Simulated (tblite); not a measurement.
# C$_{4}$HF$_{3}$GeN (charge −1): geometry relaxation

C$_{4}$HF$_{3}$GeN, charge −1, computed with GFN2-xTB geometry optimisation, gas phase (tblite 0.8.0).

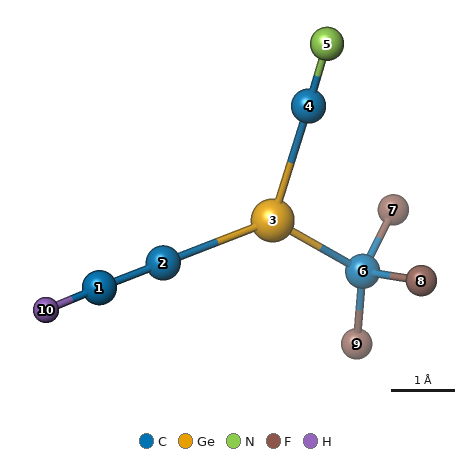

The starting structure (ball-and-stick view, seen at a tilt; atoms are numbered from 1 in the order of the input). Sticks mark near contacts.

Key numbers:

- outcome: converged
- total energy: −769.1270 eV
- hardware: 1 CPU thread, shared host
- peak memory: 0.18 GiB

The input:
```
{"job": {"xc": "GFN2-xTB", "basis": "xTB", "kind": "relax"}, "charge": -1, "multiplicity": 1}
C      2.591700    -0.154100    -2.043500
C      1.665300    -0.070700    -1.239800
Ge     0.083400     0.037400     0.197500
C     -0.431100     2.082500     0.374900
N     -0.691700     3.182900     0.491800
C     -1.322300    -1.064000     0.711300
F     -1.651400    -0.629200     1.992400
F     -2.356100    -0.682800    -0.105500
F     -1.241300    -2.462500     0.815200
H      3.362500    -0.234900    -2.745300
```

The first line tells a small driver script what to run in tblite; the rest is the geometry in Å.

Run as:
```bash
OMP_NUM_THREADS=1 python <driver script> task.json out
```

The program's output:
```
step      E/eV     max force
  0    -765.68880    8.675
  1    -766.61367    6.256
  2    -767.71485    3.890
  3    -768.05019    7.298
  4    -768.30406    3.008
  5    -768.40905    1.022
  6    -768.45315    0.951
  7    -768.50955    1.333
  8    -768.55563    0.819
  9    -768.60361    0.898
 10    -768.67192    1.279
 11    -768.74085    1.607
 12    -768.79524    0.810
 13    -768.82115    0.411
 14    -768.84135    0.475
 15    -768.85962    0.531
 16    -768.87593    0.408
 17    -768.89029    0.361
 18    -768.90575    0.567
 19    -768.92267    0.810
 20    -768.93956    0.708
 21    -768.95236    0.516
 22    -768.96282    0.278
 23    -768.97366    0.411
 24    -768.98887    1.208
 25    -769.00561    0.533
 26    -769.03593    0.520
 27    -769.05889    0.377
 28    -769.06396    0.352
 29    -769.06805    0.248
 30    -769.07112    0.217
 31    -769.07699    0.274
 32    -769.08317    0.293
 33    -769.08736    0.163
 34    -769.08940    0.207
 35    -769.09086    0.191
 36    -769.09294    0.229
 37    -769.09575    0.226
 38    -769.09846    0.137
 39    -769.10000    0.110
 40    -769.10112    0.125
 41    -769.10276    0.135
 42    -769.10482    0.139
 43    -769.10672    0.176
 44    -769.10789    0.297
 45    -769.10893    0.125
 46    -769.10972    0.059
 47    -769.11071    0.109
 48    -769.11195    0.147
 49    -769.11323    0.119
 50    -769.11427    0.117
 51    -769.11539    0.145
 52    -769.11665    0.114
 53    -769.11798    0.117
 54    -769.11909    0.116
 55    -769.11995    0.123
 56    -769.12109    0.102
 57    -769.12217    0.071
 58    -769.12296    0.070
 59    -769.12345    0.072
 60    -769.12370    0.050
 61    -769.12383    0.032
 62    -769.12391    0.028
 63    -769.12397    0.026
 64    -769.12406    0.034
 65    -769.12421    0.043
 66    -769.12444    0.060
 67    -769.12470    0.052
 68    -769.12486    0.051
 69    -769.12493    0.026
 70    -769.12498    0.024
 71    -769.12510    0.037
 72    -769.12533    0.061
 73    -769.12565    0.083
 74    -769.12597    0.076
 75    -769.12620    0.070
 76    -769.12635    0.036
 77    -769.12642    0.041
 78    -769.12649    0.043
 79    -769.12655    0.025
 80    -769.12660    0.023
 81    -769.12663    0.016
 82    -769.12665    0.012
 83    -769.12667    0.015
 84    -769.12668    0.011
 85    -769.12669    0.010
 86    -769.12670    0.012
 87    -769.12672    0.018
 88    -769.12673    0.010
 89    -769.12674    0.009
 90    -769.12674    0.007
 91    -769.12675    0.009
 92    -769.12675    0.004
 93    -769.12675    0.005
 94    -769.12675    0.007
 95    -769.12676    0.011
 96    -769.12677    0.016
 97    -769.12679    0.022
 98    -769.12683    0.025
 99    -769.12689    0.022
100    -769.12694    0.017
101    -769.12697    0.014
102    -769.12698    0.008
103    -769.12698    0.004
104    -769.12698    0.001
```

Trajectory as extended XYZ (Å, eV, eV/Å), 12 frames, from step=0 to step=104:
```
10
Properties=species:S:1:pos:R:3:forces:R:3 step=0 energy=-765.68880
C     2.5917   -0.1541   -2.0435   -2.0960   0.1160   1.5820
C     1.6653   -0.0707   -1.2398    0.3940  -0.1590  -2.8600
Ge    0.0834    0.0374    0.1975    7.4190   3.0050   3.3450
C    -0.4311    2.0825    0.3749   -0.7430  -2.9670  -1.8310
N    -0.6917    3.1829    0.4918   -0.1940   2.3510   0.6750
C    -1.3223   -1.0640    0.7113   -3.2830  -2.0260   0.1410
F    -1.6514   -0.6292    1.9924    0.0500  -0.5980  -1.1360
F    -2.3561   -0.6828   -0.1055   -1.4850  -1.0480   0.3700
F    -1.2413   -2.4625    0.8152   -0.6480   1.3460  -0.1910
H     3.3625   -0.2349   -2.7453    0.5850  -0.0190  -0.0950
10
Properties=species:S:1:pos:R:3:forces:R:3 step=9 energy=-768.60361
C     2.4887   -0.1449   -2.0124   -0.3160   0.0650   0.2200
C     1.5045   -0.0253   -1.3124   -0.1130   0.0890   0.1460
Ge    0.5649    0.2282    0.5061    0.2900  -0.4540   0.1110
C    -0.3909    1.9571    0.2354   -0.0420   0.0960  -0.0940
N    -0.6895    3.0507    0.4724    0.0240  -0.2900  -0.1590
C    -1.3157   -0.9949    0.6494   -0.5180  -0.0290   0.0120
F    -1.7029   -0.6419    1.9249    0.2720   0.1770   0.1960
F    -2.4687   -0.8230   -0.0537   -0.1590   0.6450  -0.6040
F    -1.2971   -2.3639    0.7172    0.8160  -0.2930   0.0650
H     3.3156   -0.2373   -2.6780   -0.2540  -0.0060   0.1080
10
Properties=species:S:1:pos:R:3:forces:R:3 step=18 energy=-768.90575
C     2.3199   -0.1209   -1.9143   -0.2360  -0.0470   0.1040
C     1.3501   -0.0234   -1.1931    0.2710  -0.1350   0.0280
Ge    0.6265    0.0900    0.6553    0.0320   0.2680  -0.1000
C    -0.2819    1.8202    0.2782   -0.1610   0.5000   0.1390
N    -0.7146    2.8950    0.2966    0.2090  -0.5200  -0.0880
C    -1.2542   -0.8684    0.5943   -0.2030  -0.3050   0.2520
F    -1.6969   -0.6234    1.8750   -0.0590   0.2080   0.1530
F    -2.3806   -0.7066   -0.1541    0.2350   0.0640  -0.2030
F    -1.0667   -2.2331    0.6290    0.0640  -0.0940  -0.2590
H     3.1073   -0.2246   -2.6180   -0.1520   0.0610  -0.0270
10
Properties=species:S:1:pos:R:3:forces:R:3 step=28 energy=-769.06396
C     2.0669   -0.1899   -1.8601   -0.0840   0.1610   0.3010
C     1.3438   -0.1560   -0.8915    0.2600   0.0570  -0.2010
Ge    0.7055    0.1532    0.9451   -0.0320   0.0660  -0.0030
C    -0.2000    1.8267    0.3443   -0.0420  -0.1560  -0.0350
N    -0.7302    2.8135    0.0720    0.0740   0.0660   0.0570
C    -1.1068   -0.8494    0.6446   -0.0600  -0.1250  -0.1220
F    -1.8797   -0.7353    1.7713   -0.0760   0.0630   0.0560
F    -1.9283   -0.4899   -0.3753    0.0290  -0.0730   0.0530
F    -0.9625   -2.2118    0.5053    0.0550   0.0950  -0.0300
H     2.7001   -0.1565   -2.7069   -0.1240  -0.1540  -0.0770
10
Properties=species:S:1:pos:R:3:forces:R:3 step=37 energy=-769.09575
C     2.0505   -0.1583   -1.8277   -0.0610  -0.0320   0.0110
C     1.4075   -0.1157   -0.8087    0.0050   0.0350   0.0200
Ge    0.6968    0.1786    1.0085    0.0040   0.0550  -0.0050
C    -0.2148    1.8089    0.3384    0.0000   0.0930   0.0270
N    -0.6912    2.8216    0.0585    0.0480  -0.0400   0.0390
C    -1.0892   -0.8521    0.6396   -0.0130  -0.1300  -0.1840
F    -1.9213   -0.7545    1.7254   -0.0280   0.0470   0.0390
F    -1.8601   -0.4945   -0.4184   -0.0260  -0.0170   0.0120
F    -0.9247   -2.2087    0.4878    0.0680   0.0130   0.0360
H     2.5554   -0.2207   -2.7546    0.0030  -0.0240   0.0040
10
Properties=species:S:1:pos:R:3:forces:R:3 step=47 energy=-769.11071
C     1.9957   -0.1824   -1.8163    0.0650   0.0000  -0.0870
C     1.4292   -0.0666   -0.7602   -0.0890   0.0050   0.0530
Ge    0.6770    0.2052    1.0426    0.0080   0.0220  -0.0320
C    -0.2064    1.8526    0.3746    0.0080  -0.0230  -0.0080
N    -0.6532    2.8740    0.0804    0.0060   0.0340   0.0380
C    -1.0749   -0.8637    0.5958    0.0570  -0.0160  -0.0190
F    -1.9184   -0.7544    1.6764   -0.0730  -0.0090  -0.0140
F    -1.8479   -0.5638   -0.4766   -0.0120   0.0360  -0.0060
F    -0.8652   -2.2158    0.4879    0.0530  -0.0240   0.0400
H     2.4730   -0.2804   -2.7558   -0.0240  -0.0260   0.0360
10
Properties=species:S:1:pos:R:3:forces:R:3 step=56 energy=-769.12109
C     1.9452   -0.2012   -1.8076   -0.0270  -0.0570   0.0080
C     1.3794   -0.0558   -0.7533    0.0590   0.0370  -0.0740
Ge    0.6654    0.2443    1.0555   -0.0070  -0.0250   0.0160
C    -0.2010    1.9080    0.4115   -0.0100  -0.0770  -0.0380
N    -0.6174    2.9472    0.1365   -0.0160   0.0700   0.0320
C    -1.0536   -0.8668    0.5833    0.0320   0.0170   0.0020
F    -1.9754   -0.7881    1.5992   -0.0150  -0.0060   0.0230
F    -1.7694   -0.6141   -0.5401    0.0130  -0.0150  -0.0230
F    -0.7635   -2.2085    0.5142   -0.0130   0.0350   0.0070
H     2.3993   -0.3603   -2.7504   -0.0140   0.0220   0.0460
10
Properties=species:S:1:pos:R:3:forces:R:3 step=66 energy=-769.12444
C     1.9359   -0.2282   -1.8140    0.0050  -0.0020   0.0070
C     1.3762   -0.0389   -0.7640    0.0200  -0.0010  -0.0500
Ge    0.6564    0.2623    1.0407   -0.0170  -0.0080   0.0290
C    -0.2201    1.9252    0.4112   -0.0150   0.0510  -0.0080
N    -0.6129    2.9889    0.1960    0.0020  -0.0570   0.0180
C    -1.0499   -0.8684    0.5750    0.0310  -0.0060   0.0340
F    -1.9853   -0.7844    1.5804    0.0080   0.0120  -0.0480
F    -1.7505   -0.6508   -0.5648   -0.0170   0.0030   0.0060
F    -0.7407   -2.2068    0.5379   -0.0060   0.0130   0.0040
H     2.3997   -0.3943   -2.7497   -0.0110  -0.0050   0.0070
10
Properties=species:S:1:pos:R:3:forces:R:3 step=75 energy=-769.12620
C     1.9393   -0.2559   -1.8183   -0.0090   0.0220  -0.0400
C     1.3857   -0.0332   -0.7718    0.0000   0.0070   0.0020
Ge    0.6707    0.2693    1.0372    0.0040   0.0030   0.0120
C    -0.2312    1.9306    0.4353   -0.0300   0.0370  -0.0120
N    -0.6708    2.9821    0.2526    0.0310  -0.0620   0.0120
C    -1.0331   -0.8565    0.5649    0.0060   0.0010   0.0070
F    -1.9915   -0.7416    1.5422   -0.0040   0.0050   0.0090
F    -1.7068   -0.6583   -0.5949    0.0000   0.0020  -0.0190
F    -0.7355   -2.1981    0.5636   -0.0020   0.0000   0.0030
H     2.3821   -0.4337   -2.7622    0.0050  -0.0150   0.0270
10
Properties=species:S:1:pos:R:3:forces:R:3 step=85 energy=-769.12669
C     1.9346   -0.2535   -1.8254    0.0020   0.0000   0.0060
C     1.3892   -0.0274   -0.7753   -0.0080   0.0060  -0.0020
Ge    0.6765    0.2691    1.0365    0.0030  -0.0010   0.0000
C    -0.2371    1.9252    0.4426    0.0010  -0.0020  -0.0030
N    -0.6838    2.9738    0.2643    0.0030  -0.0010   0.0000
C    -1.0291   -0.8531    0.5638    0.0000  -0.0060   0.0030
F    -1.9927   -0.7275    1.5347    0.0030   0.0050  -0.0030
F    -1.6937   -0.6578   -0.6020    0.0000  -0.0010  -0.0030
F    -0.7393   -2.1965    0.5719   -0.0020  -0.0010   0.0020
H     2.3842   -0.4476   -2.7623   -0.0020   0.0020   0.0000
10
Properties=species:S:1:pos:R:3:forces:R:3 step=94 energy=-769.12675
C     1.9354   -0.2527   -1.8253   -0.0040   0.0010   0.0040
C     1.3865   -0.0236   -0.7776    0.0050  -0.0030  -0.0040
Ge    0.6775    0.2680    1.0359    0.0010   0.0000  -0.0010
C    -0.2384    1.9235    0.4443    0.0020   0.0000   0.0000
N    -0.6836    2.9726    0.2655    0.0010   0.0000   0.0000
C    -1.0278   -0.8543    0.5635   -0.0040  -0.0030   0.0010
F    -1.9917   -0.7224    1.5331   -0.0030   0.0040  -0.0030
F    -1.6901   -0.6596   -0.6039    0.0010  -0.0040   0.0020
F    -0.7431   -2.1988    0.5756    0.0010   0.0010   0.0000
H     2.3842   -0.4480   -2.7623    0.0000   0.0030  -0.0010
10
Properties=species:S:1:pos:R:3:forces:R:3 step=104 energy=-769.12698
C     1.9332   -0.2395   -1.8321    0.0000   0.0000  -0.0010
C     1.3873   -0.0274   -0.7794    0.0000   0.0000   0.0000
Ge    0.6801    0.2572    1.0360    0.0000  -0.0010   0.0000
C    -0.2309    1.9161    0.4469   -0.0010   0.0010   0.0000
N    -0.6722    2.9667    0.2679    0.0000  -0.0010   0.0000
C    -1.0305   -0.8588    0.5658    0.0010  -0.0010   0.0000
F    -2.0079   -0.6927    1.5158    0.0000   0.0000   0.0000
F    -1.6724   -0.6904   -0.6169   -0.0010   0.0010   0.0000
F    -0.7580   -2.2054    0.6178    0.0000   0.0010   0.0000
H     2.3803   -0.4210   -2.7728    0.0000   0.0000   0.0010
```

Time and hardware: the GFN2-xTB geometry optimisation behind this (10 atoms in its input) took 0.47 s on one thread of Arm Neoverse V2. The machine was shared with other jobs, which can slow a run.
